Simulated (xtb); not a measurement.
## Run report: C$_{2}$H$_{5}$NSSi, geometry relaxation (part 1 of 2)

System: C$_{2}$H$_{5}$NSSi, SMILES N[SiH2]C1=CS1.
Method: GFN2-xTB (xtb 6.7.1).

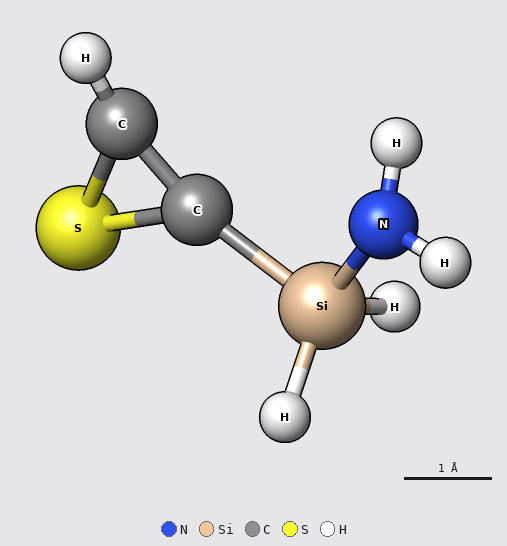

The structure as given in the input (ball-and-stick view, seen at a tilt). Bond lengths as drawn: C–C 1.32 Å, C–H 0.96 Å, C–S 1.86 to 1.88 Å, C–Si 1.86 Å, H–N 0.95 to 1.01 Å, H–Si 1.41 to 1.45 Å and N–Si 1.75 Å.

## Input (mol.xyz)
```
10
start
N     -0.77698000     0.49335000     1.46707000
Si    -0.52093000     0.96343000    -0.19825000
C      0.55864000    -0.45407000    -0.72095000
C      1.27987000    -1.55351000    -0.69019000
S      1.36032000    -0.80054000    -2.38427000
H     -1.02042000    -0.38140000     1.74069000
H     -1.18169000     1.17544000     2.08819000
H     -1.73451000     0.86526000    -0.98956000
H      0.14773000     2.19639000    -0.33663000
H      1.74302000    -2.26649000    -0.25181000
```

Launched with:
```bash
xtb -o crude --chrg 0 --gfn2 -P 1 -- mol.xyz | tee mol.out
```

## The program's output
```
* xtb version 6.7.1
   ID    Z sym.   atoms
    1    7 N      1
    2   14 Si     2
    3    6 C      3, 4
    4   16 S      5
    5    1 H      6-10

           -------------------------------------------------
          |                Calculation Setup                |
           -------------------------------------------------

          program call               : xtb -o crude --chrg 0 --gfn2 -P 1 -- mol.xyz
          coordinate file            : mol.xyz
          omp threads                :                     1

           -------------------------------------------------
          |                 G F N 2 - x T B                 |
           -------------------------------------------------

      * Hamiltonian:
        H0-scaling (s, p, d)           1.850000    2.230000    2.230000
        zeta-weighting                 0.500000
      * Dispersion:
        s8                             2.700000
        a1                             0.520000
        a2                             5.000000
        s9                             5.000000
      * Repulsion:
        kExp                           1.500000    1.000000
        rExp                           1.000000
      * Coulomb:
        alpha                          2.000000
        third order                    shell-resolved
        anisotropic                    true
        a3                             3.000000
        a5                             4.000000
        cn-shift                       1.200000
        cn-exp                         4.000000
        max-rad                        5.000000

          ...................................................
          :                      SETUP                      :
          :.................................................:
          :  # basis functions                  37          :
          :  # atomic orbitals                  35          :
          :  # shells                           17          :
          :  # electrons                        28          :
          :  max. iterations                   250          :
          :  Hamiltonian                  GFN2-xTB          :
          :  restarted?                      false          :
          :  GBSA solvation                  false          :
          :  PC potential                    false          :
          :  electronic temp.          300.0000000     K    :
          :  accuracy                    1.0000000          :
          :  -> integral cutoff          0.2500000E+02      :
          :  -> integral neglect         0.1000000E-07      :
          :  -> SCF convergence          0.1000000E-05 Eh   :
          :  -> wf. convergence          0.1000000E-03 e    :
          :  Broyden damping             0.4000000          :
          :  net charge                          0          :
          :  unpaired electrons                  0          :
          ...................................................

 iter      E             dE          RMSdq      gap      omega  full diag
   1    -14.7771522 -0.147772E+02  0.764E+00    3.17       0.0  T
   2    -14.8372069 -0.600547E-01  0.412E+00    1.99       1.0  T
   3    -14.8225356  0.146713E-01  0.238E+00    2.13       1.0  T
   4    -14.8274259 -0.489032E-02  0.176E+00    1.98       1.0  T
   5    -14.8421007 -0.146748E-01  0.914E-01    1.87       1.0  T
   6    -14.8444229 -0.232225E-02  0.235E-01    1.93       1.0  T
   7    -14.8444477 -0.247565E-04  0.924E-02    1.90       1.0  T
   8    -14.8444494 -0.170377E-05  0.314E-02    1.91       1.0  T
   9    -14.8444516 -0.222875E-05  0.104E-02    1.91       3.0  T
  10    -14.8444518 -0.165863E-06  0.459E-03    1.91       6.9  T
  11    -14.8444518 -0.604498E-07  0.129E-03    1.91      24.5  T
  12    -14.8444518 -0.105125E-08  0.465E-04    1.91      68.0  T
  13    -14.8444518 -0.149662E-09  0.200E-04    1.91     158.1  T

   *** convergence criteria satisfied after 13 iterations ***

         #    Occupation            Energy/Eh            Energy/eV
      -------------------------------------------------------------
         1        2.0000           -0.7434666             -20.2308
       ...           ...                  ...                  ...
         8        2.0000           -0.4745024             -12.9119
         9        2.0000           -0.4660517             -12.6819
        10        2.0000           -0.4501892             -12.2503
        11        2.0000           -0.4427714             -12.0484
        12        2.0000           -0.4019301             -10.9371
        13        2.0000           -0.3963015             -10.7839
        14        2.0000           -0.3302034              -8.9853 (HOMO)
        15                         -0.2599958              -7.0748 (LUMO)
        16                         -0.2206589              -6.0044
        17                         -0.1959979              -5.3334
        18                         -0.1786198              -4.8605
        19                         -0.1658350              -4.5126
       ...                                ...                  ...
        35                          0.9289753              25.2787
      -------------------------------------------------------------
                  HL-Gap            0.0702075 Eh            1.9104 eV
             Fermi-level           -0.2950996 Eh           -8.0301 eV

 SCC (total)                   0 d,  0 h,  0 min,  0.008 sec
 SCC setup                      ...        0 min,  0.000 sec (  1.136%)
 Dispersion                     ...        0 min,  0.000 sec (  0.535%)
 classical contributions        ...        0 min,  0.000 sec (  0.197%)
 integral evaluation            ...        0 min,  0.001 sec ( 14.350%)
 iterations                     ...        0 min,  0.004 sec ( 54.806%)
 molecular gradient             ...        0 min,  0.002 sec ( 27.828%)
 printout                       ...        0 min,  0.000 sec (  1.056%)

         :::::::::::::::::::::::::::::::::::::::::::::::::::::
         ::                     SUMMARY                     ::
         :::::::::::::::::::::::::::::::::::::::::::::::::::::
         :: total energy             -14.629369572055 Eh    ::
         :: gradient norm              0.207851784226 Eh/a0 ::
         :: HOMO-LUMO gap              1.910444482510 eV    ::
         ::.................................................::
         :: SCC energy               -14.844443473358 Eh    ::
         :: -> isotropic ES            0.031835256996 Eh    ::
         :: -> anisotropic ES          0.000511119435 Eh    ::
         :: -> anisotropic XC          0.009838831979 Eh    ::
         :: -> dispersion             -0.006791288109 Eh    ::
         :: repulsion energy           0.215073901304 Eh    ::
         :: add. restraining           0.000000000000 Eh    ::
         :: total charge              -0.000000000000 e     ::
         :::::::::::::::::::::::::::::::::::::::::::::::::::::

      -----------------------------------------------------------
     |                   =====================                   |
     |                        A N C O P T                        |
     |                   =====================                   |
     |               Approximate Normal Coordinate               |
     |                Rational Function Optimizer                |
      -----------------------------------------------------------
      -----------------------------------------------------------
     |                   =====================                   |
     |                        A N C O P T                        |
     |                   =====================                   |
     |               Approximate Normal Coordinate               |
     |                Rational Function Optimizer                |
      -----------------------------------------------------------

          ...................................................
          :                      SETUP                      :
          :.................................................:
          :   optimization level             crude          :
          :   max. optcycles                   200          :
          :   ANC micro-cycles                  20          :
          :   degrees of freedom                24          :
          :.................................................:
          :   RF solver                   davidson          :
          :   write xtbopt.log                true          :
          :   linear?                        false          :
          :   energy convergence         0.5000000E-03 Eh   :
          :   grad. convergence          0.1000000E-01 Eh/α :
          :   maxmium RF displ.          1.0000000          :
          :   Hlow (freq-cutoff)         0.1000000E-01      :
          :   Hmax (freq-cutoff)         5.0000000          :
          :   S6 in model hess.         20.0000000          :
          ...................................................

generating ANC from exact Hessian ...
Using Lindh-Hessian (1995)
 Shifting diagonal of input Hessian by    9.7213943327244777E-003
 Lowest  eigenvalues of input Hessian
    0.000000    0.000000    0.000000    0.000000    0.000000    0.000000
    0.010000    0.012639    0.014857    0.025403    0.029417    0.035540
    0.040312    0.043558    0.053522    0.057883    0.104728    0.143758
 Highest eigenvalues
    0.787031    0.884368    1.259573    1.468009    1.668581    2.178248

........................................................................
.............................. CYCLE    1 ..............................
........................................................................

 iter      E             dE          RMSdq      gap      omega  full diag
   1    -14.8444518 -0.148445E+02  0.689E-05    1.91       0.0  T
   2    -14.8444518 -0.170530E-12  0.465E-05    1.91     680.2  T
   3    -14.8444518  0.125588E-11  0.161E-05    1.91    1967.1  T
     SCC iter.                  ...        0 min,  0.001 sec
     gradient                   ...        0 min,  0.002 sec
 * total energy  :   -14.6293696 Eh     change       -0.1164207E-09 Eh
   gradient norm :     0.2078517 Eh/α   predicted     0.0000000E+00 (-100.00%)
   displ. norm   :     0.1990160 α      lambda       -0.2746268E-01
   maximum displ.:     0.0882397 α      in ANC's #7, #8, #24, ...

........................................................................
.............................. CYCLE    2 ..............................
........................................................................

 iter      E             dE          RMSdq      gap      omega  full diag
   1    -14.8357446 -0.148357E+02  0.530E-01    2.11       0.0  T
   2    -14.8356840  0.606184E-04  0.307E-01    2.11       1.0  T
   3    -14.8352667  0.417232E-03  0.323E-01    2.11       1.0  T
   4    -14.8359391 -0.672388E-03  0.655E-02    2.12       1.0  T
   5    -14.8359528 -0.136159E-04  0.293E-02    2.11       1.1  T
   6    -14.8359544 -0.168570E-05  0.795E-03    2.11       4.0  T
   7    -14.8359545 -0.446098E-07  0.346E-03    2.11       9.2  T
   8    -14.8359545 -0.744658E-08  0.679E-04    2.11      46.6  T
   9    -14.8359545 -0.955627E-10  0.386E-04    2.11      81.8  T
     SCC iter.                  ...        0 min,  0.003 sec
     gradient                   ...        0 min,  0.002 sec
 * total energy  :   -14.6449948 Eh     change       -0.1562520E-01 Eh
   gradient norm :     0.0383362 Eh/α   predicted    -0.1427520E-01 (  -8.64%)
   displ. norm   :     0.1456037 α      lambda       -0.1953948E-02
   maximum displ.:     0.0705583 α      in ANC's #6, #8, #7, ...

........................................................................
.............................. CYCLE    3 ..............................
........................................................................

 iter      E             dE          RMSdq      gap      omega  full diag
   1    -14.8336240 -0.148336E+02  0.378E-01    2.14       0.0  T
   2    -14.8335776  0.463910E-04  0.255E-01    2.16       1.0  T
   3    -14.8334020  0.175665E-03  0.232E-01    2.15       1.0  T
   4    -14.8337091 -0.307091E-03  0.560E-02    2.15       1.0  T
   5    -14.8337231 -0.140335E-04  0.218E-02    2.16       1.5  T
   6    -14.8337241 -0.103641E-05  0.792E-03    2.15       4.0  T
   7    -14.8337242 -0.767302E-07  0.373E-03    2.15       8.5  T
   8    -14.8337242 -0.324493E-08  0.184E-03    2.15      17.2  T
   9    -14.8337242 -0.260779E-08  0.522E-04    2.15      60.6  T
  10    -14.8337242 -0.170347E-09  0.126E-04    2.15     251.4  T
     SCC iter.                  ...        0 min,  0.003 sec
     gradient                   ...        0 min,  0.002 sec
 * total energy  :   -14.6461681 Eh     change       -0.1173334E-02 Eh
   gradient norm :     0.0106735 Eh/α   predicted    -0.9976857E-03 ( -14.97%)
   displ. norm   :     0.1041691 α      lambda       -0.4759300E-03
   maximum displ.:     0.0684343 α      in ANC's #6, #3, #5, ...

........................................................................
.............................. CYCLE    4 ..............................
........................................................................

 iter      E             dE          RMSdq      gap      omega  full diag
   1    -14.8330242 -0.148330E+02  0.330E-01    2.14       0.0  T
   2    -14.8329926  0.316062E-04  0.225E-01    2.16       1.0  T
   3    -14.8328133  0.179296E-03  0.203E-01    2.15       1.0  T
   4    -14.8330759 -0.262637E-03  0.498E-02    2.16       1.0  T
   5    -14.8330834 -0.746674E-05  0.187E-02    2.16       1.7  T
   6    -14.8330839 -0.512698E-06  0.498E-03    2.16       6.4  T
   7    -14.8330839 -0.419067E-07  0.283E-03    2.16      11.2  T
   8    -14.8330839 -0.222131E-08  0.131E-03    2.16      24.2  T
   9    -14.8330839 -0.110735E-08  0.432E-04    2.16      73.3  T
  10    -14.8330839 -0.789857E-10  0.807E-05    2.16     392.0  T
     SCC iter.                  ...        0 min,  0.003 sec
     gradient                   ...        0 min,  0.002 sec
 * total energy  :   -14.6464466 Eh     change       -0.2784569E-03 Eh
   gradient norm :     0.0068048 Eh/α   predicted    -0.2405450E-03 ( -13.61%)
   displ. norm   :     0.0400975 α      lambda       -0.9013465E-04
   maximum displ.:     0.0218256 α      in ANC's #6, #8, #3, ...

   *** GEOMETRY OPTIMIZATION CONVERGED AFTER 4 ITERATIONS ***

------------------------------------------------------------------------
 total energy gain   :        -0.0170770 Eh      -10.7160 kcal/mol
 total RMSD          :         0.1144779 a0        0.0606 Å
 total power (kW/mol):       -11.2089101 (step)-1874.2813 (real)
------------------------------------------------------------------------
```

Cost: the xtb run behind this (10 atoms in its input) took 0.07 s (wall time) on one thread of Intel Xeon at 2.7 GHz. The host was shared with other jobs, which can slow a run.
